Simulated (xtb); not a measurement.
**GFN2-xTB run of C2H10AsNSi (SMILES CNC[SiH2][AsH2])**

Aim: the vertical ionisation energy of C2H10AsNSi at GFN2-xTB, from 2 runs. 

The calculation is run with xtb 6.7.1.

### 1 Starting point

The species is C2H10AsNSi (15 atoms), meant as a singlet with charge 0. As SMILES, `CNC[SiH2][AsH2]`. Geometry: a GFN2-xTB relaxation, a rough one for these elements and not checked as a minimum. This is one conformer, not always the lowest.

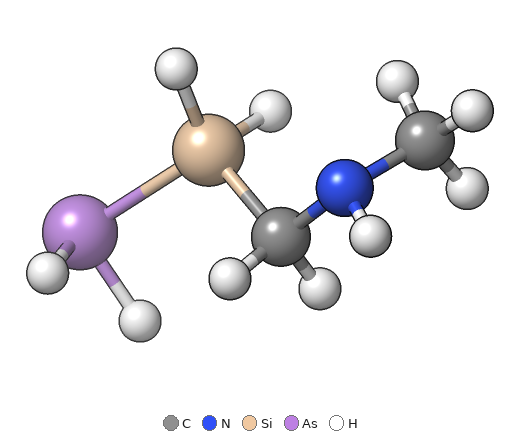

Viewed from a chosen angle; carbon grey, nitrogen blue, silicon light orange, arsenic purple, hydrogen white.

### 2 Energy and gradient at GFN2-xTB

File coord:

```
$coord angs
    -1.2611700     0.8230900     1.6259500  C
     0.0903400     1.0460800     1.1635400  N
     0.3169800     0.5976500    -0.1980300  C
     0.2817000    -1.3098000    -0.3823500  Si
     1.2416400    -1.9197200    -2.4212600  As
    -2.0276700     1.2554900     0.9627600  H
    -1.3726300     1.2572100     2.6181500  H
    -1.4368000    -0.2500100     1.6943500  H
     0.3051900     2.0379000     1.2333500  H
    -0.4006200     1.0484600    -0.9095100  H
     1.3107200     0.9481400    -0.4925300  H
     0.9848400    -1.9023700     0.7627400  H
    -1.1117900    -1.7944200    -0.3534400  H
     0.6143000    -0.7529800    -3.1328500  H
     2.4649800    -1.0847000    -2.1708600  H
$end
```

The run is started by

```
$ xtb --grad --json -- coord > out.txt 2> xtb.err
```

The program printed:

```text
* xtb version 6.7.1
[...]
          :  # basis functions                  42          :
[...]
          :  # electrons                        32          :
[...]
          :  Hamiltonian                  GFN2-xTB          :
[...]
          :  net charge                          0          :
          :  unpaired electrons                  0          :
[...]
   *** convergence criteria satisfied after 14 iterations ***
[...]
         ::                     SUMMARY                     ::
         :::::::::::::::::::::::::::::::::::::::::::::::::::::
         :: total energy             -16.374583596907 Eh    ::
         :: gradient norm              0.000836318386 Eh/a0 ::
         :: HOMO-LUMO gap              4.308325398213 eV    ::
         ::.................................................::
         :: SCC energy               -16.538726714725 Eh    ::
         :: -> isotropic ES            0.020309260508 Eh    ::
         :: -> anisotropic ES          0.002877505015 Eh    ::
         :: -> anisotropic XC          0.010588945274 Eh    ::
         :: -> dispersion             -0.010376394122 Eh    ::
         :: repulsion energy           0.164143117818 Eh    ::
         :: add. restraining           0.000000000000 Eh    ::
         :: total charge               0.000000000000 e     ::
         :::::::::::::::::::::::::::::::::::::::::::::::::::::
[...]
        16        2.0000           -0.3500576              -9.5256 (HOMO)
        17                         -0.1917295              -5.2172 (LUMO)
[...]
     #   Z          covCN         q      C6AA      α(0)
     1   6          3.692    -0.024    21.190     6.587
     2   7          2.685    -0.264    26.843     7.695
     3   6          3.638    -0.074    22.314     6.795
     4  14          3.639     0.435    99.234    19.105
     5  33          2.867    -0.009   214.531    26.844
     6   1          0.923     0.007     2.935     2.679
     7   1          0.925     0.036     2.501     2.473
     8   1          0.925     0.035     2.520     2.483
     9   1          0.860     0.130     1.546     1.948
    10   1          0.922    -0.012     3.266     2.826
    11   1          0.924     0.015     2.815     2.624
    12   1          0.917    -0.086     5.084     3.527
    13   1          0.915    -0.100     5.566     3.690
    14   1          0.971    -0.045     3.958     3.109
[...]
molecular dipole:
                 x           y           z       tot (Debye)
 q only:       -0.127      -0.296       0.103
   full:       -0.305       0.576       0.108       1.680
molecular quadrupole (traceless):
[...]
          | TOTAL ENERGY              -16.374583596907 Eh   |
          | GRADIENT NORM               0.000836318386 Eh/α |
          | HOMO-LUMO GAP               4.308325398213 eV   |
           -------------------------------------------------
[...]
```

Standard error:

```text
normal termination of xtb
```

Run time: 0.038 s. Hardware: 1 thread of Arm Neoverse N1, shared host.

### 3 The doublet cation at the same level

File .CHRG:

```
1
```

File .UHF:

```
1
```

File coord:

```
$coord
     -2.383265896594      1.555414675918      3.072600192335  c
      0.170717858099      1.976804704449      2.198771935047  n
      0.599005386984      1.129394818383     -0.374222464460  c
      0.532335849307     -2.475163278035     -0.722536783751  si
      2.346359545380     -3.627745035967     -4.575518276511  as
     -3.831740971120      2.372532252206      1.819352723745  h
     -2.593894770445      2.375782581141      4.947586453189  h
     -2.715158495862     -0.472450428418      3.201857459260  h
      0.576725515975      3.851072869375      2.330693715807  h
     -0.757062080048      1.981302252625     -1.718724807608  h
      2.476901826069      1.791724927803     -0.930746808162  h
      1.861077876576     -3.594958287704      1.441369704297  h
     -2.100978608098     -3.390962352551     -0.667904801488  h
      1.160858758358     -1.422925977321     -5.920228489534  h
      4.658137102680     -2.049785927382     -4.102330854905  h
$end
```

The run is started by

```
$ xtb --grad -- coord > coord.out
```

The program printed (excerpt; [...] marks lines left out):

```text
* xtb version 6.7.1
[...]
          :  # basis functions                  42          :
[...]
          :  # electrons                        31          :
[...]
          :  Hamiltonian                  GFN2-xTB          :
[...]
          :  net charge                          1          :
          :  unpaired electrons                  1          :
[...]
   *** convergence criteria satisfied after 19 iterations ***
[...]
         ::                     SUMMARY                     ::
         :::::::::::::::::::::::::::::::::::::::::::::::::::::
         :: total energy             -15.923026895746 Eh    ::
         :: gradient norm              0.053738421354 Eh/a0 ::
         :: HOMO-LUMO gap              4.755603219628 eV    ::
         ::.................................................::
         :: SCC energy               -16.087170013560 Eh    ::
         :: -> isotropic ES            0.093473302358 Eh    ::
         :: -> anisotropic ES         -0.004801386017 Eh    ::
         :: -> anisotropic XC          0.007803830391 Eh    ::
         :: -> dispersion             -0.008710648657 Eh    ::
         :: repulsion energy           0.164143117814 Eh    ::
         :: add. restraining           0.000000000000 Eh    ::
         :: total charge               1.000000000000 e     ::
         :::::::::::::::::::::::::::::::::::::::::::::::::::::
[...]
        16        1.0097           -0.5478999             -14.9091 (HOMO)
        17                         -0.3731347             -10.1535 (LUMO)
[...]
molecular dipole:
                 x           y           z       tot (Debye)
 q only:        0.319      -0.733      -0.572
   full:        0.480      -0.357      -1.088       3.157
molecular quadrupole (traceless):
[...]
          | TOTAL ENERGY              -15.923026895746 Eh   |
          | GRADIENT NORM               0.053738421354 Eh/α |
          | HOMO-LUMO GAP               4.755603219628 eV   |
           -------------------------------------------------
[...]
```

Standard error:

```text
normal termination of xtb
```

Wall time 0.044 s (1 thread of Arm Neoverse N1, shared host).

### 4 Summary of results

At GFN2-xTB:

| quantity | value |
| --- | --- |
| singlet C2H10AsNSi: total energy | -16.37458 Eh |
| singlet C2H10AsNSi: dipole moment | 1.68 D |
| singlet C2H10AsNSi: HOMO energy | -9.53 eV |
| singlet C2H10AsNSi: LUMO energy | -5.22 eV |
| singlet C2H10AsNSi: HOMO–LUMO gap | 4.31 eV |
| singlet C2H10AsNSi: dispersion energy | -27.24 kJ/mol |
| singlet C2H10AsNSi: largest force on an atom | 0.032 eV/Å |
| singlet C2H10AsNSi: mean polarisability (D4 model) | 95.5 bohr³ |
| doublet cation: total energy | -15.92303 Eh |
| doublet cation: HOMO energy (partly filled) | -14.91 eV |
| doublet cation: LUMO energy | -10.15 eV |
| doublet cation: dispersion energy | -22.87 kJ/mol |
| doublet cation: largest force on an atom | 1.823 eV/Å |
| doublet cation: mean polarisability (D4 model) | 89.6 bohr³ |
| vertical ionisation energy (to the doublet cation) | 12.287 eV |

**Reading.** Removing an electron at fixed nuclei costs 12.29 eV (1186 kJ/mol). xTB total energies overstate such differences by several eV unless an empirical shift is taken off; none is applied here.
